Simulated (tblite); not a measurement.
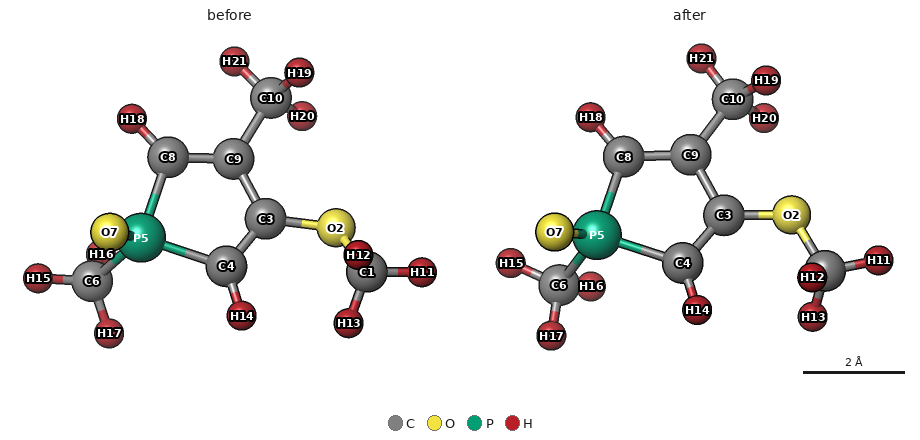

The structure of C7H11O2P before (left) and after (right) a relaxation, at one scale.

Style: ball-and-stick. Shown at a tilt.

These are results of GFN2-xTB geometry optimisation, gas phase in tblite, not measurements. 

Question: Summarise the run.

Answer: The atom that moves furthest after the best rigid fit is H16 (0.88 Å). Largest moves by element: H 0.88 Å, O 0.33 Å, C 0.25 Å, P 0.15 Å. Near-neighbour distances that change, for instance: O2–C3 1.417 → 1.347 Å, C3–C9 1.412 → 1.478 Å, C3–C4 1.296 → 1.344 Å, C1–H12 1.129 → 1.094 Å. Bond angles that change, for instance: O2–C3–C4 121.3° → 128.9°, C8–C9–C10 119.7° → 127.0°, O2–C3–C9 122.8° → 115.5°. Groups turn about P5–C6 by about 35°, O2–C3 by about 30°. Over 99 geometry steps the energy falls by 16.6 kcal/mol.
